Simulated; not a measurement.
# Ti2SiGe2: what a guessed cell relaxes into, part 2 of 4

Where does this trial cell of Ti2SiGe2 go when cell and atoms are let free?

DFT PBE, scalar-relativistic, plane waves, PAW. The steps go on from the part before.

## (3) Rough relaxation on the coarse mesh

input.yaml

```yaml
crystal:
  lattice:
    - [4.54956548, 0.0, 0.0]
    - [-2.27478274, 3.94003928, 0.0]
    - [0.0, 0.0, 5.51514852]
  atoms:
    - { symbol: Ti, position: [0.0, 0.0, 0.68281451] }
    - { symbol: Ti, position: [0.0, 0.0, 0.31718549] }
    - { symbol: Si, position: [0.0, 0.0, 0.0] }
    - { symbol: Ge, position: [0.33333333, 0.66666667, 0.0] }
    - { symbol: Ge, position: [0.66666667, 0.33333333, 0.0] }
basis:
  ecutwfc: 420
kpoints:
  mp_grid: { grid: [6, 6, 4] }
hamiltonian:
  xc: pbe
scf:
  occupations: { method: gaussian, width: 0.1 }
  lower_state_search: "off"
output:
  forces: true
  stress: true
  eigenvalues: true
relax:
  adjacent_minimum: "off"
  f_tol: 0.04
  max_steps: 70
  cell: { stress_tol: 0.4 }
```

Command:

```sh
$ dft run input.yaml --threads 1 --pin off --max-ram 2560MiB --backend cpu --events-out ev --progress --plain --runs-dir out
```

Standard output:

```text
Warning: RAYON_NUM_THREADS=1 ignored (pool sized by the plan → 1); use --threads N
Engine: dft, aarch64-unknown-linux-gnu
Pseudopotentials: kind: paw
Pseudopotential: Ti, paw, valence charge 12, recommended cutoff 420 eV (normal), Ti.paw
Pseudopotential: Si, paw, valence charge 4, recommended cutoff 420 eV (normal), Si.paw
Pseudopotential: Ge, paw, valence charge 14, recommended cutoff 420 eV (normal), Ge.paw
Functional definition: PBE
  parameter kappa = 0.804
  parameter beta = 0.06672455060314922
  exchange = pbe_x(kappa = kappa, mu = beta*pi^2/3)
  correlation = pbe_c(beta = beta)
Crystal: 5 atoms, lattice volume = 98.862 Å³
Basis set: ecut = 420 eV, 1885 PW (Γ), exchange–correlation on 64×64×80 points (8 copies of the dense FFT grid, shifted against one another)
Bands: 34, of which v1, the nominal top of the filled ones, is band 28 counted from 1 (27 counted from 0)
Symmetry: 24 space group operations
Space group: P6/mmm (ITA 191), of the structure as read, at distance tolerance 4.6e-5 Å
k-points: 21 of 144
Non-local potential: Ti, projectors of the file, l = 0: 3, l = 1: 2, l = 2: 3, l = 3: 1
Non-local potential: Si, projectors of the file, l = 0: 2, l = 1: 2, l = 2: 2
Non-local potential: Ge, projectors of the file, l = 0: 2, l = 1: 2, l = 2: 3, l = 3: 1
PAW form: soft (Blöchl's): semilocal exchange-correlation on the pseudo side does not see the compensation charge
PAW one-centre angular grid: Ti, 590 points (default); XC on 64 Gauss nodes
PAW one-centre angular grid: Si, 110 points (default); XC on 64 Gauss nodes
PAW one-centre angular grid: Ge, 590 points (default); XC on 64 Gauss nodes
Initial density: superposition of atomic densities (neutral atoms: chi_scale 0, normalization atom), corrected by the library's trained network
Initial wavefunctions: pseudopotential atomic-orbital guess
Functional: x = pbe(κ = 0.804, μ = 0.2195149727645171), c = pbe(β = 0.06672455060314922)
SCF iter   1: F=—  HF=-14211.697635 eV  |F-HF|=—  |Δ(HF+E_count)|=         —  Δρ=3.19e-2  dr2=1.82e0  ethr=1.77e-3  ⟨swp⟩=5.2  Hψ=3021  notcnv=0
preconditioner: auto → Kerker (q_TF=auto, 2.482 Å⁻¹)  [metal: Δε(μ)=0.006 eV  Ē_g=5.763 eV  σ=0.100 eV  W_gap=0.03  n_scr=22 (ndim 8)  ℏωp=16.7 eV  f_vac=0.000  D(μ)=1.57/eV (n_scr^D=8)]
SCF iter   2: F=—  HF=-14211.473392 eV  |F-HF|=—  |Δ(HF+E_count)|=   2.24e-1  Δρ=1.51e-2  dr2=4.61e-1  ethr=1.77e-3  ⟨swp⟩=2.5  Hψ=1025  notcnv=0  defer=25
preconditioner: auto → Resta (q_TF=auto, 2.482 Å⁻¹)  ε∞=9.9  [insulator: Δε(μ)=0.156 eV  Ē_g=5.614 eV  σ=0.100 eV  W_gap=0.51  n_scr=22 (ndim 8)  ℏωp=16.7 eV  f_vac=0.000  D(μ)=1.65/eV (n_scr^D=8)  ε∞_Penn≈9.9]
SCF iter   3: F=—  HF=-14211.406908 eV  |F-HF|=—  |Δ(HF+E_count)|=   6.65e-2  Δρ=2.73e-3  dr2=1.26e-2  ethr=8.23e-4  ⟨swp⟩=2.5  Hψ=955  notcnv=0  defer=25
SCF iter   4: F=—  HF=-14211.406630 eV  |F-HF|=—  |Δ(HF+E_count)|=   2.79e-4  Δρ=9.97e-4  dr2=1.56e-3  ethr=2.26e-5  ⟨swp⟩=2.0  Hψ=1279  notcnv=0  defer=24
SCF iter   5: F=—  HF=-14211.406157 eV  |F-HF|=—  |Δ(HF+E_count)|=   4.73e-4  Δρ=4.53e-4  dr2=4.26e-4  ethr=2.78e-6  ⟨swp⟩=2.0  Hψ=1091  notcnv=0  defer=24
SCF iter   6: F=—  HF=-14211.406127 eV  |F-HF|=—  |Δ(HF+E_count)|=   2.99e-5  Δρ=1.62e-4  dr2=3.67e-5  ethr=7.61e-7  ⟨swp⟩=2.0  Hψ=1111  notcnv=0  defer=24
SCF iter   7: F=—  HF=-14211.406188 eV  |F-HF|=—  |Δ(HF+E_count)|=   6.11e-5  Δρ=3.37e-5  dr2=1.68e-6  ethr=6.55e-8  ⟨swp⟩=2.0  Hψ=830  notcnv=0  defer=24
SCF iter   8: F=—  HF=-14211.406189 eV  |F-HF|=—  |Δ(HF+E_count)|=   1.17e-6  Δρ=9.55e-6  dr2=1.09e-7  ethr=3.01e-9  ⟨swp⟩=2.8  Hψ=1277  notcnv=0  defer=24
SCF iter   9: F=-14211.406189 eV  HF=-14211.406189 eV  |F-HF|=2.11e-9  |Δ(HF+E_count)|=   5.43e-8  Δρ=2.64e-6  dr2=8.57e-9  ethr=1.79e-10  ⟨swp⟩=8.8  Hψ=2661  notcnv=0
SCF 1 converged in 9 iterations: F = -14211.406189 eV  dr2 = 8.57e-9
relax step   1: F+E_penalty+E_count = -14211.40618904 eV  Δ(F+E_penalty+E_count) = +0.000e0 eV  max|allowed force component| = 1.509e1 eV/Å  Δτ_max = 0.0000 Å  P = +33.368 GPa  Ω = 98.862 Å³  (9 SCF iters, dr2 threshold 1.00e-7 eV, accepted)
Crystal: 5 atoms, lattice volume = 104.164 Å³
Basis set: ecut = 420 eV, 2065 PW (Γ), exchange–correlation on 64×64×80 points (8 copies of the dense FFT grid, shifted against one another)
Initial density: handed on by an earlier stage of this run
Initial wavefunctions: those handed on with the density
iter 1 solved again at ethr=2.36e-3 eV; its pass at ethr=3.10e-3 eV (dr2=1.32e0 eV) is discarded
SCF iter   1: F=—  HF=-14216.243595 eV  |F-HF|=—  |Δ(HF+E_count)|=         —  Δρ=2.49e-2  dr2=1.33e0  ethr=2.36e-3  ⟨swp⟩=1.0  Hψ=3811  notcnv=0
preconditioner: auto → Kerker (q_TF=auto, 2.460 Å⁻¹)  [metal: Δε(μ)=0.013 eV  Ē_g=5.350 eV  σ=0.100 eV  W_gap=0.07  n_scr=22 (ndim 8)  ℏωp=16.3 eV  f_vac=0.007  D(μ)=4.91/eV (n_scr^D=40)]
SCF iter   2: F=—  HF=-14216.065562 eV  |F-HF|=—  |Δ(HF+E_count)|=   1.78e-1  Δρ=1.34e-2  dr2=4.41e-1  ethr=2.36e-3  ⟨swp⟩=1.7  Hψ=745  notcnv=0
SCF iter   3: F=—  HF=-14215.980239 eV  |F-HF|=—  |Δ(HF+E_count)|=   8.53e-2  Δρ=2.01e-3  dr2=1.01e-2  ethr=7.87e-4  ⟨swp⟩=2.4  Hψ=1079  notcnv=0  defer=4
SCF iter   4: F=—  HF=-14215.978656 eV  |F-HF|=—  |Δ(HF+E_count)|=   1.58e-3  Δρ=8.57e-4  dr2=2.65e-3  ethr=1.81e-5  ⟨swp⟩=2.3  Hψ=1098  notcnv=0  defer=4
SCF iter   5: F=—  HF=-14215.978326 eV  |F-HF|=—  |Δ(HF+E_count)|=   3.30e-4  Δρ=4.19e-4  dr2=2.72e-4  ethr=4.74e-6  ⟨swp⟩=2.0  Hψ=1124  notcnv=0  defer=4
SCF iter   6: F=—  HF=-14215.978157 eV  |F-HF|=—  |Δ(HF+E_count)|=   1.69e-4  Δρ=2.39e-4  dr2=9.92e-5  ethr=4.86e-7  ⟨swp⟩=2.0  Hψ=1101  notcnv=0  defer=4
SCF iter   7: F=—  HF=-14215.978153 eV  |F-HF|=—  |Δ(HF+E_count)|=   3.80e-6  Δρ=8.40e-5  dr2=1.39e-5  ethr=1.77e-7  ⟨swp⟩=2.0  Hψ=1123  notcnv=0  defer=4
SCF iter   8: F=-14215.978155 eV  HF=-14215.978155 eV  |F-HF|=1.20e-7  |Δ(HF+E_count)|=   1.78e-6  Δρ=1.73e-5  dr2=4.81e-7  ethr=8.93e-10  ⟨swp⟩=6.5  Hψ=3356  notcnv=0
SCF 2 converged in 8 iterations: F = -14215.978155 eV  dr2 = 4.81e-7
relax step   2: F+E_penalty+E_count = -14215.97815499 eV  Δ(F+E_penalty+E_count) = -4.572e0 eV  max|allowed force component| = 5.812e0 eV/Å  Δτ_max = 0.1076 Å  P = +22.514 GPa  Ω = 104.164 Å³  energy of the carried Pulay correction = -1.367e-3 eV  (8 SCF iters, dr2 threshold 5.00e-7 eV, accepted)
Crystal: 5 atoms, lattice volume = 110.191 Å³
Basis set: ecut = 420 eV, 2211 PW (Γ), exchange–correlation on 64×64×80 points (8 copies of the dense FFT grid, shifted against one another)
iter 1 solved again at ethr=6.56e-4 eV; its pass at ethr=3.10e-3 eV (dr2=3.67e-1 eV) is discarded
SCF iter   1: F=—  HF=-14218.001047 eV  |F-HF|=—  |Δ(HF+E_count)|=         —  Δρ=1.43e-2  dr2=3.74e-1  ethr=6.56e-4  ⟨swp⟩=1.0  Hψ=3439  notcnv=0
preconditioner: auto → Kerker (q_TF=auto, 2.437 Å⁻¹)  [metal: Δε(μ)=0.048 eV  Ē_g=5.274 eV  σ=0.100 eV  W_gap=0.26  n_scr=22 (ndim 8)  ℏωp=15.8 eV  f_vac=0.003  D(μ)=4.29/eV (n_scr^D=34)]
SCF iter   2: F=—  HF=-14217.941818 eV  |F-HF|=—  |Δ(HF+E_count)|=   5.92e-2  Δρ=7.35e-3  dr2=1.18e-1  ethr=6.56e-4  ⟨swp⟩=1.3  Hψ=722  notcnv=0
SCF iter   3: F=—  HF=-14217.915944 eV  |F-HF|=—  |Δ(HF+E_count)|=   2.59e-2  Δρ=1.01e-3  dr2=3.47e-3  ethr=2.11e-4  ⟨swp⟩=2.0  Hψ=1024  notcnv=0
SCF iter   4: F=—  HF=-14217.915314 eV  |F-HF|=—  |Δ(HF+E_count)|=   6.31e-4  Δρ=4.99e-4  dr2=7.38e-4  ethr=6.19e-6  ⟨swp⟩=2.0  Hψ=1175  notcnv=0
SCF iter   5: F=—  HF=-14217.915172 eV  |F-HF|=—  |Δ(HF+E_count)|=   1.42e-4  Δρ=2.73e-4  dr2=1.83e-4  ethr=1.32e-6  ⟨swp⟩=2.0  Hψ=1101  notcnv=0
SCF iter   6: F=—  HF=-14217.915056 eV  |F-HF|=—  |Δ(HF+E_count)|=   1.16e-4  Δρ=1.11e-4  dr2=2.47e-5  ethr=3.26e-7  ⟨swp⟩=2.0  Hψ=1132  notcnv=0
SCF iter   7: F=—  HF=-14217.915059 eV  |F-HF|=—  |Δ(HF+E_count)|=   2.92e-6  Δρ=2.84e-5  dr2=1.27e-6  ethr=4.42e-8  ⟨swp⟩=2.1  Hψ=928  notcnv=0
SCF iter   8: F=-14217.915059 eV  HF=-14217.915059 eV  |F-HF|=3.18e-9  |Δ(HF+E_count)|=   6.07e-7  Δρ=6.41e-6  dr2=7.30e-8  ethr=8.93e-10  ⟨swp⟩=6.0  Hψ=3102  notcnv=0
SCF 3 converged in 8 iterations: F = -14217.915059 eV  dr2 = 7.30e-8
relax step   3: F+E_penalty+E_count = -14217.91505924 eV  Δ(F+E_penalty+E_count) = -1.937e0 eV  max|allowed force component| = 1.514e0 eV/Å  Δτ_max = 0.0539 Å  P = +13.916 GPa  Ω = 110.191 Å³  energy of the carried Pulay correction = -2.837e-3 eV  (8 SCF iters, dr2 threshold 5.00e-7 eV, accepted)
[... from here on, the SCF cycles and remarks between the steps are left out ...]
relax step   4: F+E_penalty+E_count = -14218.81872748 eV  Δ(F+E_penalty+E_count) = -9.037e-1 eV  max|allowed force component| = 1.109e0 eV/Å  Δτ_max = 0.0104 Å  P = +7.019 GPa  Ω = 115.797 Å³  energy of the carried Pulay correction = -4.131e-3 eV  (8 SCF iters, dr2 threshold 5.00e-7 eV, accepted)
relax step   5: F+E_penalty+E_count = -14219.23427052 eV  Δ(F+E_penalty+E_count) = -4.155e-1 eV  max|allowed force component| = 3.210e-1 eV/Å  Δτ_max = 0.0239 Å  P = +1.842 GPa  Ω = 120.969 Å³  energy of the carried Pulay correction = -5.267e-3 eV  (8 SCF iters, dr2 threshold 5.00e-7 eV, accepted)
relax step   6: F+E_penalty+E_count = -14219.28109251 eV  Δ(F+E_penalty+E_count) = -4.682e-2 eV  max|allowed force component| = 1.179e-1 eV/Å  Δτ_max = 0.0101 Å  P = +0.205 GPa  Ω = 122.538 Å³  energy of the carried Pulay correction = -5.601e-3 eV  (7 SCF iters, dr2 threshold 5.00e-7 eV, accepted)
relax step   7: F+E_penalty+E_count = -14219.28332219 eV  Δ(F+E_penalty+E_count) = -2.230e-3 eV  max|allowed force component| = 2.397e-2 eV/Å  Δτ_max = 0.0038 Å  P = -0.007 GPa  Ω = 122.604 Å³  energy of the carried Pulay correction = -5.615e-3 eV  (6 SCF iters, dr2 threshold 5.00e-7 eV, accepted)
relax step   8: F+E_penalty+E_count = -14219.42314490 eV  Δ(F+E_penalty+E_count) = -1.398e-1 eV  max|allowed force component| = 1.358e-1 eV/Å  Δτ_max = 0.0000 Å  P = +1.653 GPa  Ω = 122.604 Å³  stress off target by 4.23e0 GPa  SCF on the basis re-selected at this cell (its energy is not comparable with the rows above)  (9 SCF iters)
relax step   9: F+E_penalty+E_count = -14219.45314496 eV  Δ(F+E_penalty+E_count) = -3.000e-2 eV  max|allowed force component| = 5.919e-2 eV/Å  Δτ_max = 0.0018 Å  P = +0.290 GPa  Ω = 124.976 Å³  energy of the carried Pulay correction = -4.423e-4 eV  (7 SCF iters, dr2 threshold 5.00e-7 eV, accepted)
relax step  10: F+E_penalty+E_count = -14219.45571523 eV  Δ(F+E_penalty+E_count) = -2.570e-3 eV  max|allowed force component| = 5.997e-3 eV/Å  Δτ_max = 0.0008 Å  P = -0.034 GPa  Ω = 125.379 Å³  energy of the carried Pulay correction = -5.374e-4 eV  (7 SCF iters, dr2 threshold 5.00e-7 eV, accepted)
Basis set: ecut = 420 eV, 2441 PW (Γ), exchange–correlation on 64×64×96 points (8 copies of the dense FFT grid, shifted against one another)
iter 1 solved again at ethr=4.85e-7 eV; its pass at ethr=3.10e-3 eV (dr2=2.71e-4 eV) is discarded
SCF iter   1: F=—  HF=-14219.450951 eV  |F-HF|=—  |Δ(HF+E_count)|=         —  Δρ=5.18e-4  dr2=1.33e-5  ethr=4.85e-7  ⟨swp⟩=2.9  Hψ=4566  notcnv=0
preconditioner: auto → Kerker (q_TF=auto, 2.385 Å⁻¹)  [metal: Δε(μ)=0.020 eV  Ē_g=4.923 eV  σ=0.100 eV  W_gap=0.11  n_scr=22 (ndim 8)  ℏωp=14.8 eV  f_vac=0.000  D(μ)=6.48/eV (n_scr^D=54)]
SCF iter   2: F=—  HF=-14219.454904 eV  |F-HF|=—  |Δ(HF+E_count)|=   3.95e-3  Δρ=2.62e-4  dr2=1.86e-6  ethr=2.38e-8  ⟨swp⟩=2.0  Hψ=921  notcnv=0
SCF iter   3: F=—  HF=-14219.456105 eV  |F-HF|=—  |Δ(HF+E_count)|=   1.20e-3  Δρ=6.30e-5  dr2=3.54e-7  ethr=3.32e-9  ⟨swp⟩=2.0  Hψ=855  notcnv=0
SCF iter   4: F=—  HF=-14219.456173 eV  |F-HF|=—  |Δ(HF+E_count)|=   6.82e-5  Δρ=1.23e-5  dr2=1.18e-7  ethr=6.32e-10  ⟨swp⟩=1.6  Hψ=731  notcnv=0
SCF iter   5: F=—  HF=-14219.456176 eV  |F-HF|=—  |Δ(HF+E_count)|=   2.31e-6  Δρ=3.12e-6  dr2=3.83e-8  ethr=2.10e-10  ⟨swp⟩=2.3  Hψ=1136  notcnv=0
SCF iter   6: F=—  HF=-14219.456176 eV  |F-HF|=—  |Δ(HF+E_count)|=   1.91e-8  Δρ=1.40e-6  dr2=9.95e-9  ethr=6.85e-11  ⟨swp⟩=2.0  Hψ=824  notcnv=0
SCF iter   7: F=-14219.456176 eV  HF=-14219.456176 eV  |F-HF|=8.37e-11  |Δ(HF+E_count)|=  6.17e-10  Δρ=1.82e-7  dr2=1.38e-10  ethr=5.71e-12  ⟨swp⟩=4.0  Hψ=2204  notcnv=0
SCF 11 converged in 7 iterations: F = -14219.456176 eV  dr2 = 1.38e-10
relax step  11: F+E_penalty+E_count = -14219.45617570 eV  Δ(F+E_penalty+E_count) = -4.605e-4 eV  max|allowed force component| = 6.516e-3 eV/Å  Δτ_max = 0.0000 Å  P = -0.042 GPa  Ω = 125.379 Å³  stress off target by 5.35e-2 GPa  SCF on the basis re-selected at this cell (its energy is not comparable with the rows above)  (7 SCF iters)
basis re-selected at this cell: Δ(F+E_penalty+E_count) = -4.605e-4 eV, ΔP = -0.007 GPa vs the last step (what re-selecting the basis moved, of the pressure what is left beyond the Pulay correction that the steps carried, after the strain that the cell walked since its last selection, with what the two solves' SCF thresholds leave and, on support functions, any second-order correction that the steps lacked; it is no measure of the basis error at this ecutwfc). The dense FFT grid was sized anew with the basis: this SCF ran on 32×32×48 points, the steps before it on 32×32×45, so part of this shift can come from that change (see relax.cell in the input reference). This SCF's stress stands 5.35e-2 GPa from its target on what of the cell is left free (relax.cell.stress_tol is 4.00e-1 GPa) and its largest allowed force component is 6.52e-3 eV/Å (relax.f_tol is 4.00e-2 eV/Å): within both
SCF converged after 7 iterations
Free energy (F): -14219.456176 eV
Harris-Foulkes:  -14219.456176 eV  (|F-HF|=8.37e-11)
Internal energy: -14219.423785 eV  (E = F + TS)
E sigma→0 (E₀):  -14219.439980 eV
Entropy (-TS):   -0.032391 eV (-6.478 meV/atom)
Fermi energy:    7.259222 eV
--- Per-component energies (eV) ---
  E_band       = -786.955952
  E_kinetic    = 811.730471
  E_local      = -8338.734081  (includes V_loc(G=0)·N_el)
  E_nonlocal   = 883.601379
  E_hartree    = 3620.282349
  E_xc         = -398.880258
  E_vxc        = -416.349545  (∫ρ·V_xc dr)
  E_paw        = -6647.216611  (= ΣΔE_a)
  E_vpaw       = -967.769258  (= ΣTr[D̂ρ^β])
  E_aug_tail   = 0.000914  (compensation charges beyond the density's cutoff)
  E_ewald      = -4150.207949
  E_smearing   = -0.032391  (= −TS)
  E_closure    = -0.000000  (closes the sum)
  Σ components = -14219.456176   (vs F -14219.456176, Δ=0.00e0)
--- Forces (eV/Å), atoms counted from 1 ---
  atom   1  Ti     0.00000000     0.00000000    -0.00651585
  atom   2  Ti     0.00000000     0.00000000     0.00651585
  atom   3  Si     0.00000000     0.00000000     0.00000000
  atom   4  Ge    -0.00000000    -0.00000000     0.00000000
  atom   5  Ge     0.00000000     0.00000000    -0.00000000
  max |Σ_I F_I| component: 4.58e-29 eV/Å
--- Stress (GPa, compression-positive) ---
       -0.053509      -0.000000       0.000000
        0.000000      -0.053509      -0.000000
        0.000000      -0.000000      -0.018234
  P = ⅓ Tr σ = -0.0418 GPa (-0.418 kbar)
--- Band table (eV; the first three rows and the last of 21) ---
  k-point 0: bands = ["-49.7984", "-48.9667", "-26.9388", "-26.0916", "-26.0916", "-25.5882", "-25.5882", "-23.9235", "-17.5358", "-17.5345", "-17.5345", "-17.4950", "-17.4950", "-17.4713", "-17.4713", "-17.4338", "-17.4338", "-17.4166", "-5.2739", "2.8547", "3.2048", "3.2554", "4.2416", "4.2416", "4.4369", "4.4369", "5.1123", "7.0037", "7.0037", "7.6795", "7.6795", "8.1925", "8.2299", "8.8270"]
  k-point 1: bands = ["-49.7983", "-48.9668", "-26.9379", "-26.0916", "-26.0916", "-25.5883", "-25.5883", "-23.9250", "-17.5358", "-17.5345", "-17.5345", "-17.4950", "-17.4950", "-17.4713", "-17.4713", "-17.4338", "-17.4338", "-17.4166", "-5.2602", "2.5519", "3.2572", "3.3809", "4.3133", "4.3133", "4.4501", "4.4501", "5.5185", "6.6871", "6.6871", "7.1769", "7.5522", "7.5522", "8.9681", "8.9681"]
  k-point 2: bands = ["-49.7983", "-48.9668", "-26.9370", "-26.0916", "-26.0916", "-25.5883", "-25.5883", "-23.9264", "-17.5358", "-17.5345", "-17.5345", "-17.4950", "-17.4950", "-17.4713", "-17.4713", "-17.4338", "-17.4338", "-17.4166", "-5.2464", "2.3341", "3.2590", "3.5707", "4.3956", "4.3956", "4.4637", "4.4637", "5.4981", "6.4141", "6.4141", "7.4449", "7.4449", "7.9083", "8.3748", "9.0892"]
  k-point 20: bands = ["-49.7982", "-48.9667", "-26.9367", "-26.0937", "-26.0937", "-25.5897", "-25.5897", "-23.9261", "-17.6125", "-17.5465", "-17.5465", "-17.5044", "-17.4649", "-17.4649", "-17.4288", "-17.4288", "-17.4251", "-17.3886", "-2.3055", "-2.3055", "-1.7535", "4.4460", "5.4152", "5.4152", "6.2511", "6.2511", "6.9060", "6.9060", "7.2741", "7.4434", "8.1954", "8.1954", "9.0388", "9.0388"]
--- Relaxed structure (9 steps of the walk, 9 accepted, 2 SCFs on fresh bases) ---
  F+E_penalty+E_count = -14219.45617570 eV   max|allowed force component| = 6.516e-3 eV/Å   (the final SCF, on the basis selected at the relaxed cell)
  cell:  # Å, volume = 125.3788 Å³
    - [4.589059163728013, 0.0, 0.0]
    - [-2.2945295818640066, 3.974241815258231, 0.0]
    - [0.0, 0.0, 6.8745798895005]
  atoms:
    - { symbol: Ti, position: [1.368229923141957e-34, 9.814384935654483e-35, 0.6446181448197311] }
    - { symbol: Ti, position: [-1.1169248241336275e-35, 8.52871323850649e-36, 0.35538185518026916] }
    - { symbol: Si, position: [-5.999865300311326e-35, -3.004143767593331e-35, -3.1453794393497264e-20] }
    - { symbol: Ge, position: [0.3333333333333333, 0.6666666666666666, -3.1453794393497264e-20] }
    - { symbol: Ge, position: [0.6666666666666666, 0.3333333333333333, -3.1453794393497264e-20] }
```

Wall time 51 s (1 thread of Arm Neoverse V2, shared host); peak memory 0.43 GiB.

Step by step:

| step | E - E(step 1) (eV/cell) | largest force component (eV/Å) | pressure (GPa) | volume (Å³) |
| --- | --- | --- | --- | --- |
| 1 | 0.0000 | 15.0901 | 33.37 | 98.86 |
| 2 | -4.5720 | 5.8123 | 22.51 | 104.16 |
| 3 | -6.5089 | 1.5142 | 13.92 | 110.19 |
| 4 | -7.4125 | 1.1086 | 7.02 | 115.80 |
| 5 | -7.8281 | 0.3210 | 1.84 | 120.97 |
| 6 | -7.8749 | 0.1179 | 0.20 | 122.54 |
| 7 | -7.8771 | 0.0240 | -0.01 | 122.60 |
| 8 | -8.0170 | 0.1358 | 1.65 | 122.60 |
| 9 | -8.0470 | 0.0592 | 0.29 | 124.98 |
| 10 | -8.0495 | 0.0060 | -0.03 | 125.38 |
| 11 | -8.0500 | 0.0065 | -0.04 | 125.38 |

Step 1 is the start. Steps 8, 11 each repeat the geometry before them on a plane-wave basis chosen anew, so the energy can jump there without any move.

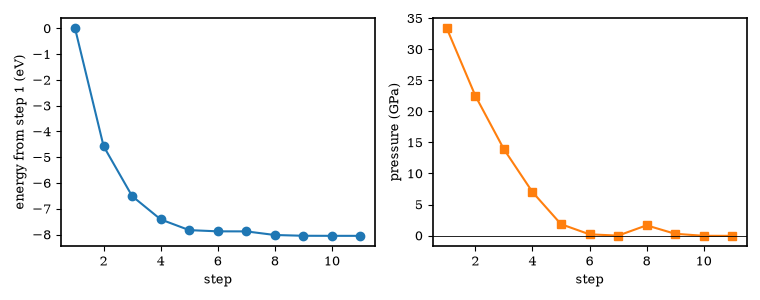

Energy and pressure along the relaxation.

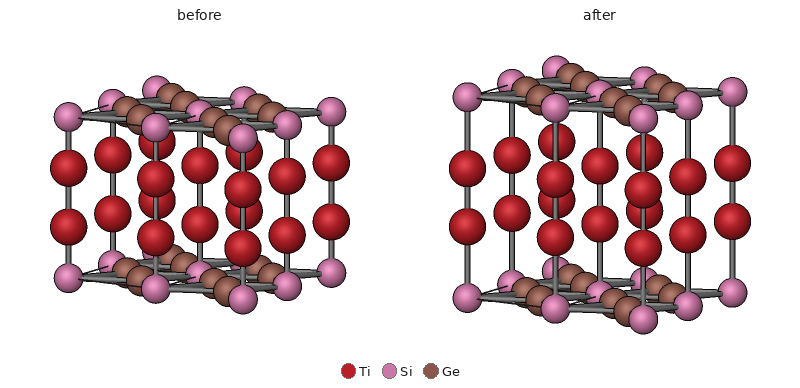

Before and after, at one scale.

|  | before | after | change |
| --- | --- | --- | --- |
| a (Å) | 4.550 | 4.589 | +0.9 % |
| b (Å) | 4.550 | 4.589 | +0.9 % |
| c (Å) | 5.515 | 6.875 | +24.6 % |
| volume (Å³/atom) | 19.77 | 25.08 | +26.8 % |
| shortest distance (Å) | 1.749 | 1.988 | +13.7 % |
| space group (0.01 Å) | P6/mmm | P6/mmm | same |

Forces and stress were held to the start's 24 operations: a distortion of lower symmetry was not tested.

[end of part 2 of 4]
